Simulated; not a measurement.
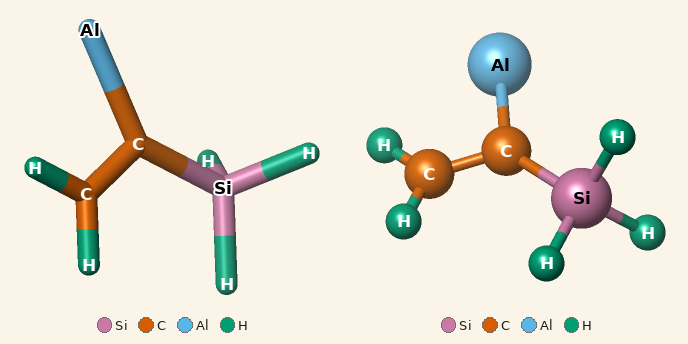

The same structure drawn twice, from different directions.

Computed geometry: PBE0-D4/def2-TZVP optimisation. No frequency run is at hand to confirm it as a minimum.

What is the molecular formula?

Answer. C₂H₅AlSi, 9 atoms: 2 carbon, 5 hydrogen, 1 aluminium and 1 silicon.

How many sets of symmetry-equivalent atoms are there?

Answer. 8: 1 Si, 1 C, 1 C, 1 Al, 1 H, 2 H, 1 H, 1 H.

Which point group does it belong to?

Answer. Cs.

More results for the same structure follow; atom numbers are the same in all pictures, views and colours differ.

**Shape**

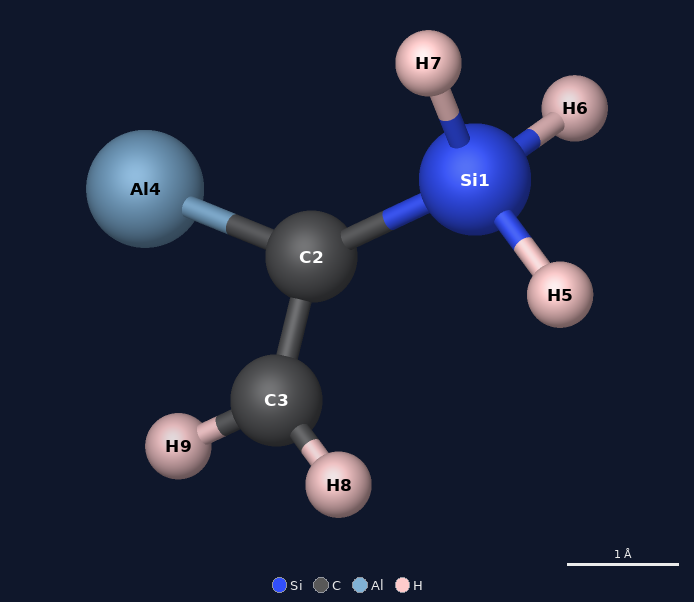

Numbered structure. No frequency run is at hand to confirm it as a minimum.

Estimate the angles C2–Si1–H5, C2–Si1–H6, Si1–C2–C3, Si1–C2–Al4, C3–C2–Al4, C2–C3–H8, C2–C3–H9.

| angle | degrees |
| --- | --- |
| C2–Si1–H5 | 112.3 |
| C2–Si1–H6 | 109.9 |
| Si1–C2–C3 | 122.4 |
| Si1–C2–Al4 | 139.2 |
| C3–C2–Al4 | 98.4 |
| C2–C3–H8 | 125.4 |
| C2–C3–H9 | 122.2 |

**Electronic properties**

No frequency run is at hand to confirm it as a minimum. Level of theory: RKS PBE0-D4/def2-TZVPP.

Give the LUMO energy (Kohn–Sham orbital) at this level.

Answer. −1.61 eV.

What is the dispersion correction?

Answer. −19.7 kJ/mol.

What is the HOMO energy (Kohn–Sham orbital)?

Answer. −5.93 eV.

**Charges**

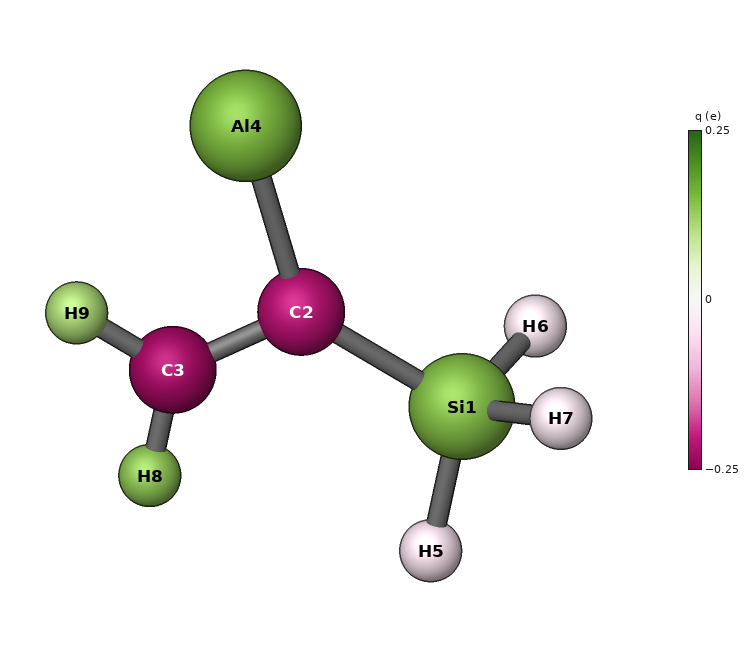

Atoms are coloured by their Mulliken charges. No frequency run is at hand to confirm it as a minimum. Method: RKS PBE0-D4/def2-TZVP.

List the Mulliken charges.

```tsv
atom	value (e)
Si1	0.14
C2	−0.21
C3	−0.23
Al4	0.15
H5	−0.04
H6	−0.03
H7	−0.03
H8	0.13
H9	0.11
```

**Dipole moment**

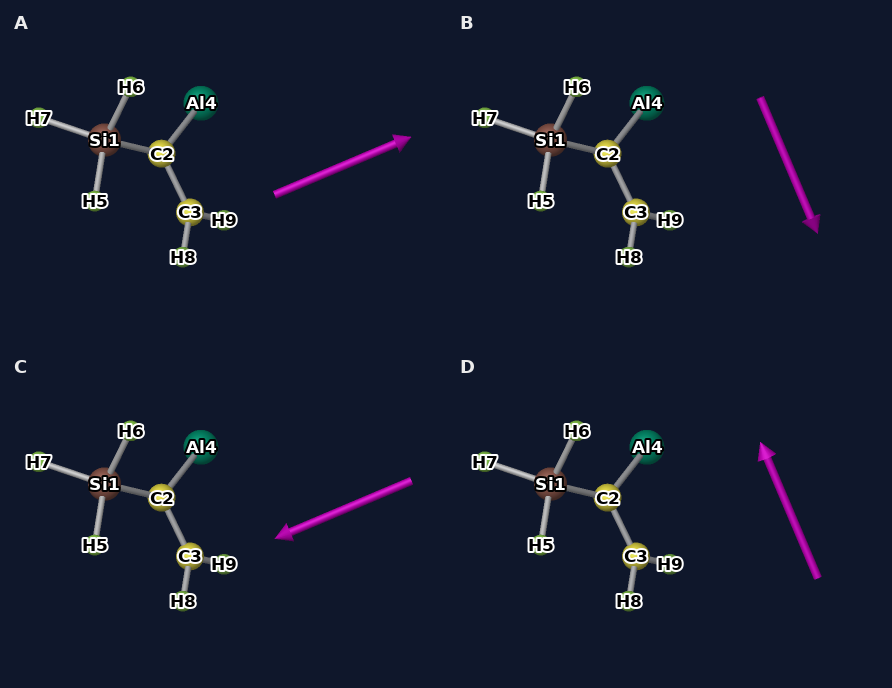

The same molecule four times, each with an arrow. No frequency run is at hand to confirm it as a minimum. Properties computed with RKS PBE0-D4/def2-TZVP.

Which arrow points along the dipole moment, from the negative to the positive end?

Answer. B. The dipole moment is 0.55 D; it points from the side of H6, H7 to the side of H8 (the outermost atoms at the two ends).

Mulliken values depend strongly on the basis set and can even reverse the polarity of a bond.

Wall time of the runs with 9 atoms in the input: PBE0-D4/def2-TZVPP, 5.5 s; PBE0-D4/def2-TZVP, 60 s. They ran on 2 threads of Intel Xeon Platinum 8259CL. Launch command: `dft run in.yaml --threads 2 --pin off --events-out ev --progress --plain --max-ram 4352MiB`. Each time covers all that its run computed. The hosts were shared, so the times are rough. The program was a development build.
